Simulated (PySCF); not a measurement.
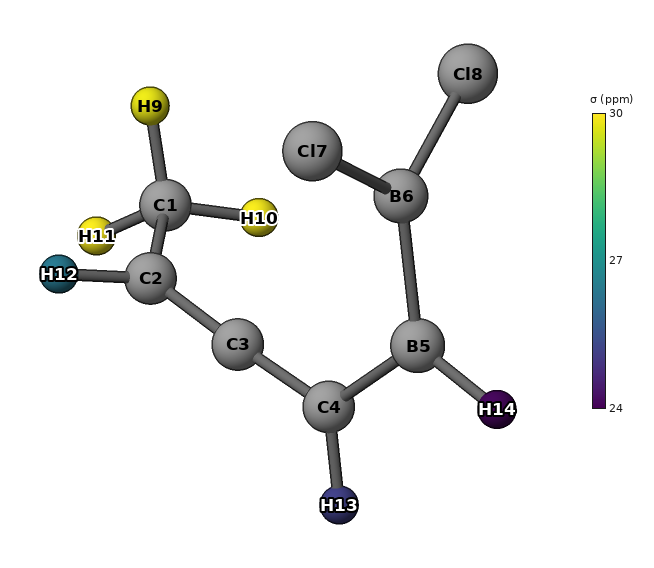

Atoms are coloured by their isotropic NMR shieldings (H only, the others grey). The geometry was computed by an optimisation with GFN2-xTB. No frequency run is at hand to confirm it as a minimum. Properties computed with GIAO PBE0/pcSseg-1 NMR shielding, non-relativistic, gas phase (PySCF 2.14.0).

List the isotropic NMR shieldings of the H atoms.

| atom | σ (ppm) |
| --- | --- |
| H9 | 29.77 |
| H10 | 29.88 |
| H11 | 29.89 |
| H12 | 26.41 |
| H13 | 25.17 |
| H14 | 24.12 |

The geometry is semi-empirical. Around B such bond lengths and angles can be off by a tenth of an ångström or more and by several degrees, and values that hang on the shape move with them.

Run time: the PBE0/pcSseg-1 NMR shielding run behind this (14 atoms in its input) needed 32 s of wall time on one thread of AMD EPYC 7R43, with a peak memory of 0.74 GiB. The host was shared with other jobs.
